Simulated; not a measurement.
## Al₂NH₇O: molecular dynamics (part 1 of 3)

The run: molecular dynamics of Al₂NH₇O. Method and program: RHF/6-31G*.

It belongs to a series of runs on one base structure; here: dynamics from the highest image of the converged band.

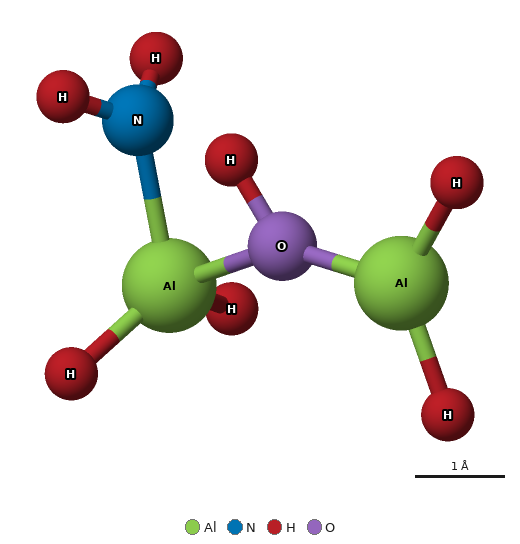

The starting structure (ball-and-stick view, seen at a tilt). Sticks mark near contacts.

## The input
```yaml
crystal:
  periodic: [false, false, false]
  atoms:
    - { symbol: Al, position_ang: [0.336789, 0.473226, 0.208436] }
    - { symbol: "N", position_ang: [-0.190853, -0.257681, 1.918522] }
    - { symbol: H, position_ang: [-0.716783, -1.110129, 1.961354] }
    - { symbol: H, position_ang: [0.452169, -0.247335, 2.687745] }
    - { symbol: H, position_ang: [1.791184, 1.118745, 0.197873] }
    - { symbol: H, position_ang: [-0.214033, -0.340947, -1.043626] }
    - { symbol: O, position_ang: [-0.959279, 1.702634, 0.839284] }
    - { symbol: Al, position_ang: [-1.929984, 3.096587, 0.613754] }
    - { symbol: H, position_ang: [-2.977884, 3.442884, 1.739661] }
    - { symbol: H, position_ang: [-1.717527, 3.941666, -0.697585] }
    - { symbol: H, position_ang: [-0.8989, 0.917552, 1.666783] }
basis:
  gaussian: { orbitals: "6-31G*" }
hamiltonian:
  xc: hf
md:
  timestep: 0.5
  n_steps: 200
  ensemble: nve
  temperature: 300.0
  initial_velocities: maxwell_boltzmann
  seed: 5214
```

Machine: 1 thread of Arm Neoverse V1, 24 GiB of memory available, shared host.

Run as:
```bash
dft run input.yaml --threads 1 --pin off --max-ram 2048MiB --backend cpu --events-out ev --progress --plain --runs-dir out
```

## What the program printed
```
Engine: dft, aarch64-unknown-linux-gnu
Functional definition: HF
  exchange = exact_x
  correlation = 0
876 factors; integrals over basis functions are off by at most 5.0e-4 eV
mean field evaluation 1: about -16792.5605 eV, gradient 4.3e1 eV
mean field evaluation 2: about -16792.6122 eV, gradient 4.3e1 eV
mean field evaluation 4: about -16796.3745 eV, gradient 3.3e0 eV
mean field evaluation 8: about -16796.4143 eV, gradient 1.2e-4 eV
mean field -16796.41432734 eV, -617.2568415111 hartree, gradient 8.0e-6 eV, S^2 0.000000; 0 other end points of the search recorded, 0 dependent functions left out
the calculation of the forces begins
reference -16796.41432734 eV, -617.2568415111 hartree; 24, 24 occupied and 58, 58 virtual orbitals, 876 factors
md step     0: t =     0.00 fs  T =   300.0 K  F+E_penalty+E_count = -16796.41432734 eV  E_kin = 0.349002 eV  conserved = -16796.06532534 eV  (31 SCF iters)
these checks for a lower state are left out or cut short: starts, cluster_reference, orbital_swaps, neighbouring_geometries, increment
876 factors; integrals over basis functions are off by at most 5.1e-4 eV
mean field evaluation 16: about -16796.3997 eV, gradient 1.3e-3 eV
mean field -16796.39972927 eV, -617.2563050419 hartree, gradient 1.2e-5 eV, S^2 0.000000; 0 other end points of the search recorded, 0 dependent functions left out
the calculation of the forces begins
reference -16796.39972927 eV, -617.2563050419 hartree; 24, 24 occupied and 58, 58 virtual orbitals, 876 factors
md step     1: t =     0.50 fs  T =   287.9 K  F+E_penalty+E_count = -16796.39972927 eV  E_kin = 0.334901 eV  conserved = -16796.06482851 eV  (33 SCF iters)
[... from here on the SCF iterations and repeated set-up lines of each step are left out, up to the last step ...]
md step     2: t =     1.00 fs  T =   257.3 K  F+E_penalty+E_count = -16796.36297138 eV  E_kin = 0.299363 eV  conserved = -16796.06360799 eV  (32 SCF iters)
md step     3: t =     1.50 fs  T =   223.8 K  F+E_penalty+E_count = -16796.32266947 eV  E_kin = 0.260361 eV  conserved = -16796.06230886 eV  (33 SCF iters)
md step     4: t =     2.00 fs  T =   203.6 K  F+E_penalty+E_count = -16796.29852091 eV  E_kin = 0.236814 eV  conserved = -16796.06170649 eV  (32 SCF iters)
md step     5: t =     2.50 fs  T =   204.3 K  F+E_penalty+E_count = -16796.29976454 eV  E_kin = 0.237653 eV  conserved = -16796.06211107 eV  (32 SCF iters)
md step     6: t =     3.00 fs  T =   221.3 K  F+E_penalty+E_count = -16796.32053145 eV  E_kin = 0.257403 eV  conserved = -16796.06312874 eV  (33 SCF iters)
md step     7: t =     3.50 fs  T =   241.8 K  F+E_penalty+E_count = -16796.34542063 eV  E_kin = 0.281329 eV  conserved = -16796.06409180 eV  (32 SCF iters)
md step     8: t =     4.00 fs  T =   253.4 K  F+E_penalty+E_count = -16796.35941301 eV  E_kin = 0.294826 eV  conserved = -16796.06458711 eV  (30 SCF iters)
md step     9: t =     4.50 fs  T =   249.3 K  F+E_penalty+E_count = -16796.35452982 eV  E_kin = 0.289982 eV  conserved = -16796.06454807 eV  (30 SCF iters)
md step    10: t =     5.00 fs  T =   229.8 K  F+E_penalty+E_count = -16796.33137277 eV  E_kin = 0.267303 eV  conserved = -16796.06406980 eV  (32 SCF iters)
md step    11: t =     5.50 fs  T =   201.6 K  F+E_penalty+E_count = -16796.29780500 eV  E_kin = 0.234498 eV  conserved = -16796.06330682 eV  (32 SCF iters)
md step    12: t =     6.00 fs  T =   175.1 K  F+E_penalty+E_count = -16796.26627149 eV  E_kin = 0.203747 eV  conserved = -16796.06252420 eV  (31 SCF iters)
md step    13: t =     6.50 fs  T =   161.0 K  F+E_penalty+E_count = -16796.24934575 eV  E_kin = 0.187246 eV  conserved = -16796.06209994 eV  (31 SCF iters)
md step    14: t =     7.00 fs  T =   164.6 K  F+E_penalty+E_count = -16796.25383155 eV  E_kin = 0.191510 eV  conserved = -16796.06232204 eV  (32 SCF iters)
md step    15: t =     7.50 fs  T =   183.4 K  F+E_penalty+E_count = -16796.27648454 eV  E_kin = 0.213344 eV  conserved = -16796.06314036 eV  (32 SCF iters)
md step    16: t =     8.00 fs  T =   206.9 K  F+E_penalty+E_count = -16796.30486634 eV  E_kin = 0.240700 eV  conserved = -16796.06416676 eV  (32 SCF iters)
md step    17: t =     8.50 fs  T =   222.2 K  F+E_penalty+E_count = -16796.32334554 eV  E_kin = 0.258443 eV  conserved = -16796.06490222 eV  (31 SCF iters)
md step    18: t =     9.00 fs  T =   220.0 K  F+E_penalty+E_count = -16796.32093061 eV  E_kin = 0.255980 eV  conserved = -16796.06495096 eV  (31 SCF iters)
md step    19: t =     9.50 fs  T =   200.5 K  F+E_penalty+E_count = -16796.29743204 eV  E_kin = 0.233239 eV  conserved = -16796.06419353 eV  (33 SCF iters)
md step    20: t =    10.00 fs  T =   173.6 K  F+E_penalty+E_count = -16796.26497747 eV  E_kin = 0.201993 eV  conserved = -16796.06298481 eV  (32 SCF iters)
md step    21: t =    10.50 fs  T =   154.8 K  F+E_penalty+E_count = -16796.24219927 eV  E_kin = 0.180101 eV  conserved = -16796.06209815 eV  (32 SCF iters)
md step    22: t =    11.00 fs  T =   155.1 K  F+E_penalty+E_count = -16796.24257043 eV  E_kin = 0.180426 eV  conserved = -16796.06214440 eV  (25 SCF iters)
md step    23: t =    11.50 fs  T =   174.0 K  F+E_penalty+E_count = -16796.26545486 eV  E_kin = 0.202465 eV  conserved = -16796.06299026 eV  (32 SCF iters)
md step    24: t =    12.00 fs  T =   201.1 K  F+E_penalty+E_count = -16796.29793739 eV  E_kin = 0.233985 eV  conserved = -16796.06395284 eV  (31 SCF iters)
md step    25: t =    12.50 fs  T =   223.8 K  F+E_penalty+E_count = -16796.32481296 eV  E_kin = 0.260338 eV  conserved = -16796.06447489 eV  (31 SCF iters)
md step    26: t =    13.00 fs  T =   234.5 K  F+E_penalty+E_count = -16796.33726835 eV  E_kin = 0.272835 eV  conserved = -16796.06443302 eV  (31 SCF iters)
md step    27: t =    13.50 fs  T =   233.3 K  F+E_penalty+E_count = -16796.33537428 eV  E_kin = 0.271409 eV  conserved = -16796.06396502 eV  (32 SCF iters)
md step    28: t =    14.00 fs  T =   226.1 K  F+E_penalty+E_count = -16796.32630153 eV  E_kin = 0.263039 eV  conserved = -16796.06326263 eV  (31 SCF iters)
md step    29: t =    14.50 fs  T =   222.3 K  F+E_penalty+E_count = -16796.32118560 eV  E_kin = 0.258624 eV  conserved = -16796.06256114 eV  (32 SCF iters)
md step    30: t =    15.00 fs  T =   231.1 K  F+E_penalty+E_count = -16796.33108717 eV  E_kin = 0.268896 eV  conserved = -16796.06219149 eV  (31 SCF iters)
md step    31: t =    15.50 fs  T =   257.3 K  F+E_penalty+E_count = -16796.36172546 eV  E_kin = 0.299271 eV  conserved = -16796.06245474 eV  (32 SCF iters)
md step    32: t =    16.00 fs  T =   297.2 K  F+E_penalty+E_count = -16796.40903740 eV  E_kin = 0.345694 eV  conserved = -16796.06334380 eV  (32 SCF iters)
md step    33: t =    16.50 fs  T =   339.6 K  F+E_penalty+E_count = -16796.45949191 eV  E_kin = 0.395052 eV  conserved = -16796.06443992 eV  (31 SCF iters)
md step    34: t =    17.00 fs  T =   370.8 K  F+E_penalty+E_count = -16796.49648411 eV  E_kin = 0.431321 eV  conserved = -16796.06516319 eV  (32 SCF iters)
md step    35: t =    17.50 fs  T =   381.7 K  F+E_penalty+E_count = -16796.50916492 eV  E_kin = 0.444038 eV  conserved = -16796.06512660 eV  (32 SCF iters)
md step    36: t =    18.00 fs  T =   373.1 K  F+E_penalty+E_count = -16796.49841240 eV  E_kin = 0.434093 eV  conserved = -16796.06431915 eV  (30 SCF iters)
md step    37: t =    18.50 fs  T =   355.7 K  F+E_penalty+E_count = -16796.47691551 eV  E_kin = 0.413779 eV  conserved = -16796.06313608 eV  (31 SCF iters)
md step    38: t =    19.00 fs  T =   344.3 K  F+E_penalty+E_count = -16796.46286576 eV  E_kin = 0.400595 eV  conserved = -16796.06227044 eV  (31 SCF iters)
md step    39: t =    19.50 fs  T =   349.9 K  F+E_penalty+E_count = -16796.46936394 eV  E_kin = 0.407067 eV  conserved = -16796.06229735 eV  (31 SCF iters)
md step    40: t =    20.00 fs  T =   372.0 K  F+E_penalty+E_count = -16796.49596094 eV  E_kin = 0.432802 eV  conserved = -16796.06315898 eV  (31 SCF iters)
md step    41: t =    20.50 fs  T =   400.0 K  F+E_penalty+E_count = -16796.52950210 eV  E_kin = 0.465289 eV  conserved = -16796.06421323 eV  (33 SCF iters)
md step    42: t =    21.00 fs  T =   420.0 K  F+E_penalty+E_count = -16796.55349765 eV  E_kin = 0.488653 eV  conserved = -16796.06484499 eV  (32 SCF iters)
md step    43: t =    21.50 fs  T =   423.5 K  F+E_penalty+E_count = -16796.55749715 eV  E_kin = 0.492625 eV  conserved = -16796.06487189 eV  (30 SCF iters)
md step    44: t =    22.00 fs  T =   409.1 K  F+E_penalty+E_count = -16796.54040883 eV  E_kin = 0.475978 eV  conserved = -16796.06443071 eV  (32 SCF iters)
md step    45: t =    22.50 fs  T =   382.6 K  F+E_penalty+E_count = -16796.50886059 eV  E_kin = 0.445145 eV  conserved = -16796.06371549 eV  (31 SCF iters)
md step    46: t =    23.00 fs  T =   353.5 K  F+E_penalty+E_count = -16796.47418858 eV  E_kin = 0.411285 eV  conserved = -16796.06290375 eV  (31 SCF iters)
md step    47: t =    23.50 fs  T =   332.7 K  F+E_penalty+E_count = -16796.44930383 eV  E_kin = 0.387058 eV  conserved = -16796.06224608 eV  (32 SCF iters)
md step    48: t =    24.00 fs  T =   328.7 K  F+E_penalty+E_count = -16796.44447245 eV  E_kin = 0.382388 eV  conserved = -16796.06208481 eV  (32 SCF iters)
md step    49: t =    24.50 fs  T =   343.3 K  F+E_penalty+E_count = -16796.46205812 eV  E_kin = 0.399410 eV  conserved = -16796.06264793 eV  (32 SCF iters)
md step    50: t =    25.00 fs  T =   369.2 K  F+E_penalty+E_count = -16796.49330985 eV  E_kin = 0.429529 eV  conserved = -16796.06378052 eV  (32 SCF iters)
md step    51: t =    25.50 fs  T =   392.0 K  F+E_penalty+E_count = -16796.52095433 eV  E_kin = 0.456018 eV  conserved = -16796.06493608 eV  (32 SCF iters)
md step    52: t =    26.00 fs  T =   397.2 K  F+E_penalty+E_count = -16796.52759266 eV  E_kin = 0.462113 eV  conserved = -16796.06547949 eV  (31 SCF iters)
md step    53: t =    26.50 fs  T =   378.5 K  F+E_penalty+E_count = -16796.50539458 eV  E_kin = 0.440345 eV  conserved = -16796.06504923 eV  (31 SCF iters)
md step    54: t =    27.00 fs  T =   341.9 K  F+E_penalty+E_count = -16796.46152731 eV  E_kin = 0.397743 eV  conserved = -16796.06378444 eV  (31 SCF iters)
md step    55: t =    27.50 fs  T =   303.8 K  F+E_penalty+E_count = -16796.41576114 eV  E_kin = 0.353414 eV  conserved = -16796.06234679 eV  (31 SCF iters)
md step    56: t =    28.00 fs  T =   282.4 K  F+E_penalty+E_count = -16796.39016613 eV  E_kin = 0.328555 eV  conserved = -16796.06161133 eV  (32 SCF iters)
md step    57: t =    28.50 fs  T =   287.0 K  F+E_penalty+E_count = -16796.39593608 eV  E_kin = 0.333895 eV  conserved = -16796.06204128 eV  (25 SCF iters)
md step    58: t =    29.00 fs  T =   312.3 K  F+E_penalty+E_count = -16796.42655595 eV  E_kin = 0.363278 eV  conserved = -16796.06327845 eV  (31 SCF iters)
md step    59: t =    29.50 fs  T =   342.6 K  F+E_penalty+E_count = -16796.46299816 eV  E_kin = 0.398511 eV  conserved = -16796.06448743 eV  (31 SCF iters)
md step    60: t =    30.00 fs  T =   361.9 K  F+E_penalty+E_count = -16796.48610936 eV  E_kin = 0.421052 eV  conserved = -16796.06505688 eV  (31 SCF iters)
md step    61: t =    30.50 fs  T =   362.2 K  F+E_penalty+E_count = -16796.48621369 eV  E_kin = 0.421336 eV  conserved = -16796.06487755 eV  (32 SCF iters)
md step    62: t =    31.00 fs  T =   344.9 K  F+E_penalty+E_count = -16796.46543230 eV  E_kin = 0.401288 eV  conserved = -16796.06414407 eV  (32 SCF iters)
md step    63: t =    31.50 fs  T =   319.7 K  F+E_penalty+E_count = -16796.43500938 eV  E_kin = 0.371873 eV  conserved = -16796.06313619 eV  (33 SCF iters)
md step    64: t =    32.00 fs  T =   299.6 K  F+E_penalty+E_count = -16796.41076535 eV  E_kin = 0.348569 eV  conserved = -16796.06219588 eV  (33 SCF iters)
md step    65: t =    32.50 fs  T =   297.1 K  F+E_penalty+E_count = -16796.40738519 eV  E_kin = 0.345645 eV  conserved = -16796.06174000 eV  (24 SCF iters)
md step    66: t =    33.00 fs  T =   317.8 K  F+E_penalty+E_count = -16796.43183443 eV  E_kin = 0.369746 eV  conserved = -16796.06208883 eV  (33 SCF iters)
md step    67: t =    33.50 fs  T =   357.1 K  F+E_penalty+E_count = -16796.47861762 eV  E_kin = 0.415430 eV  conserved = -16796.06318761 eV  (32 SCF iters)
md step    68: t =    34.00 fs  T =   400.8 K  F+E_penalty+E_count = -16796.53083430 eV  E_kin = 0.466294 eV  conserved = -16796.06454005 eV  (33 SCF iters)
md step    69: t =    34.50 fs  T =   431.9 K  F+E_penalty+E_count = -16796.56786959 eV  E_kin = 0.502402 eV  conserved = -16796.06546792 eV  (32 SCF iters)
md step    70: t =    35.00 fs  T =   438.7 K  F+E_penalty+E_count = -16796.57583877 eV  E_kin = 0.510363 eV  conserved = -16796.06547576 eV  (32 SCF iters)
md step    71: t =    35.50 fs  T =   421.8 K  F+E_penalty+E_count = -16796.55518139 eV  E_kin = 0.490674 eV  conserved = -16796.06450729 eV  (31 SCF iters)
md step    72: t =    36.00 fs  T =   393.9 K  F+E_penalty+E_count = -16796.52132062 eV  E_kin = 0.458287 eV  conserved = -16796.06303400 eV  (31 SCF iters)
md step    73: t =    36.50 fs  T =   374.1 K  F+E_penalty+E_count = -16796.49713296 eV  E_kin = 0.435236 eV  conserved = -16796.06189665 eV  (32 SCF iters)
md step    74: t =    37.00 fs  T =   376.7 K  F+E_penalty+E_count = -16796.50002112 eV  E_kin = 0.438201 eV  conserved = -16796.06182010 eV  (24 SCF iters)
md step    75: t =    37.50 fs  T =   402.5 K  F+E_penalty+E_count = -16796.53110731 eV  E_kin = 0.468267 eV  conserved = -16796.06284000 eV  (33 SCF iters)
md step    76: t =    38.00 fs  T =   438.8 K  F+E_penalty+E_count = -16796.57477303 eV  E_kin = 0.510526 eV  conserved = -16796.06424664 eV  (32 SCF iters)
md step    77: t =    38.50 fs  T =   467.6 K  F+E_penalty+E_count = -16796.60915542 eV  E_kin = 0.543955 eV  conserved = -16796.06520077 eV  (32 SCF iters)
md step    78: t =    39.00 fs  T =   475.8 K  F+E_penalty+E_count = -16796.61885614 eV  E_kin = 0.553535 eV  conserved = -16796.06532150 eV  (32 SCF iters)
md step    79: t =    39.50 fs  T =   461.2 K  F+E_penalty+E_count = -16796.60124593 eV  E_kin = 0.536532 eV  conserved = -16796.06471376 eV  (32 SCF iters)
md step    80: t =    40.00 fs  T =   431.2 K  F+E_penalty+E_count = -16796.56536205 eV  E_kin = 0.501663 eV  conserved = -16796.06369904 eV  (32 SCF iters)
md step    81: t =    40.50 fs  T =   399.1 K  F+E_penalty+E_count = -16796.52697380 eV  E_kin = 0.464316 eV  conserved = -16796.06265783 eV  (32 SCF iters)
md step    82: t =    41.00 fs  T =   378.5 K  F+E_penalty+E_count = -16796.50235665 eV  E_kin = 0.440355 eV  conserved = -16796.06200163 eV  (25 SCF iters)
md step    83: t =    41.50 fs  T =   377.9 K  F+E_penalty+E_count = -16796.50168190 eV  E_kin = 0.439615 eV  conserved = -16796.06206685 eV  (25 SCF iters)
md step    84: t =    42.00 fs  T =   396.3 K  F+E_penalty+E_count = -16796.52389779 eV  E_kin = 0.461007 eV  conserved = -16796.06289075 eV  (33 SCF iters)
md step    85: t =    42.50 fs  T =   423.1 K  F+E_penalty+E_count = -16796.55634376 eV  E_kin = 0.492240 eV  conserved = -16796.06410404 eV  (35 SCF iters)
md step    86: t =    43.00 fs  T =   443.0 K  F+E_penalty+E_count = -16796.58050314 eV  E_kin = 0.515389 eV  conserved = -16796.06511425 eV  (33 SCF iters)
md step    87: t =    43.50 fs  T =   443.3 K  F+E_penalty+E_count = -16796.58112300 eV  E_kin = 0.515686 eV  conserved = -16796.06543686 eV  (33 SCF iters)
md step    88: t =    44.00 fs  T =   420.2 K  F+E_penalty+E_count = -16796.55372135 eV  E_kin = 0.488802 eV  conserved = -16796.06491960 eV  (31 SCF iters)
```

Cost: the run behind this (11 atoms in its input) took 5.2 min of wall time on one thread of Arm Neoverse V1. The machine was shared, so the time is rough. The program was a development build.
